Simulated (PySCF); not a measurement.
## Run report: C$_{6}$HF$_{2}$N, spin–spin coupling calculation

- system: C$_{6}$HF$_{2}$N
- method: KT2/aug-cc-pVDZ indirect spin-spin coupling, non-relativistic, gas phase (PySCF 2.14.0)

The geometry comes from this level: GFN2-xTB. It belongs to a series of runs on one base structure; here: KT2/aug-cc-pVDZ; aux def2-qzvpp-jkfit. Figures and captions count atoms from 1; the log counts them from 0 in places.

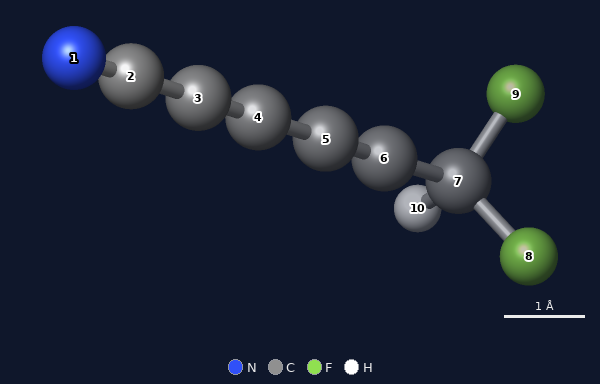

Figure 1. The structure as given in the input (ball-and-stick view, seen at a tilt; atoms are numbered from 1 in the order of the input).

The input
```
{"job": {"kind": "j", "xc": "KT2", "basis": "aug-cc-pVDZ", "scf": {"aux": "def2-qzvpp-jkfit"}}, "charge": 0, "multiplicity": 1}
N      4.989877     0.978410    -0.191890
C      3.867282     0.752732    -0.085925
C      2.543218     0.485393     0.039839
C      1.357578     0.240765     0.156318
C      0.039454    -0.017736     0.275674
C     -1.136066    -0.272816     0.398743
C     -2.559642    -0.531822     0.513168
F     -3.123535    -0.715106    -0.706478
F     -3.203582     0.515967     1.084692
H     -2.765702    -1.431132     1.122096
```

The first line tells a small driver script what to run in PySCF; the rest is the geometry in Å.

Run on 1 CPU thread, shared host.

Launch command:
```bash
OMP_NUM_THREADS=1 python <driver script> task.json out
```

What the program printed
```
final grid: 106824 points
cycle   1  E = -491.0642837544  dE =  1.595e+00  |g| = 8.433e-01  |ddm| = 1.102e+02
cycle   2  E = -490.4861387841  dE =  5.781e-01  |g| = 1.861e+00  |ddm| = 2.837e+01
cycle   3  E = -491.1176123835  dE = -6.315e-01  |g| = 5.224e-01  |ddm| = 1.202e+01
cycle   4  E = -491.1920242994  dE = -7.441e-02  |g| = 1.624e-01  |ddm| = 5.659e+00
cycle   5  E = -491.1968175979  dE = -4.793e-03  |g| = 1.090e-01  |ddm| = 3.180e+00
cycle   6  E = -491.1998381542  dE = -3.021e-03  |g| = 4.222e-02  |ddm| = 8.419e-01
cycle   7  E = -491.2002313780  dE = -3.932e-04  |g| = 1.334e-02  |ddm| = 6.565e-01
cycle   8  E = -491.2002672987  dE = -3.592e-05  |g| = 6.813e-03  |ddm| = 1.412e-01
cycle   9  E = -491.2002805302  dE = -1.323e-05  |g| = 9.333e-04  |ddm| = 5.085e-02
cycle  10  E = -491.2002807591  dE = -2.289e-07  |g| = 1.539e-04  |ddm| = 1.125e-02
cycle  11  E = -491.2002807634  dE = -4.264e-09  |g| = 1.065e-04  |ddm| = 2.014e-03
cycle  12  E = -491.2002807662  dE = -2.876e-09  |g| = 2.005e-05  |ddm| = 1.686e-03
cycle  13  E = -491.2002807663  dE = -1.762e-11  |g| = 1.575e-05  |ddm| = 2.859e-04
converged SCF energy = -491.2002807663

Indirect spin-spin couplings (Hz)
  i      j    bonds     total        FC       PSO       DSO        SD
  0 N    7 F    7     -0.954    -1.647     0.405     0.038     0.250
  0 N    8 F    7     -0.953    -1.646     0.405     0.038     0.251
  0 N    9 H    7     -0.578    -0.531    -0.092     0.045         -
  1 C    7 F    6     -4.079    -4.229    -0.013    -0.066     0.228
  1 C    8 F    6     -4.077    -4.228    -0.013    -0.066     0.229
  1 C    9 H    6     -1.394    -1.377     0.069    -0.085         -
  2 C    7 F    5      4.984     6.919    -1.226    -0.125    -0.584
  2 C    8 F    5      4.978     6.916    -1.225    -0.125    -0.587
  2 C    9 H    5      2.397     2.260     0.296    -0.159         -
  3 C    7 F    4     -8.056    -8.667     0.249    -0.135     0.497
  3 C    8 F    4     -8.054    -8.666     0.249    -0.135     0.498
  3 C    9 H    4     -2.753    -2.677     0.108    -0.184         -
  4 C    7 F    3      8.933    13.237    -2.680    -0.232    -1.392
  4 C    8 F    3      8.932    13.236    -2.680    -0.232    -1.392
  4 C    9 H    3      5.657     5.348     0.651    -0.342         -
  5 C    7 F    2     12.726    13.185    -1.491     0.037     0.996
  5 C    8 F    2     12.721    13.179    -1.492     0.037     0.997
  5 C    9 H    2      0.455     0.724    -0.246    -0.023         -
  6 C    7 F    1   -241.524  -241.149   -10.709     1.083     9.252
  6 C    8 F    1   -241.519  -241.152   -10.704     1.083     9.254
  6 C    9 H    1    195.736   195.034    -0.703     1.405         -
  7 F    8 F    2    325.700    86.307   138.009    -0.594   101.977
  7 F    9 H    2     35.102    39.488     0.283    -0.965    -3.703
  8 F    9 H    2     35.100    39.485     0.283    -0.965    -3.704
```

Key numbers

```tsv
quantity	value
outcome	converged
total energy	−491.200281 hartree
HOMO	−7.50 eV
LUMO	−3.75 eV
dipole moment	3.01 D
wall time	35 s
peak memory	0.74 GiB
```

Settings chosen away from the usual ones: KT2/aug-cc-pVDZ; aux def2-qzvpp-jkfit.

Hardware: one thread of Arm Neoverse V1. The machine was shared with other jobs.
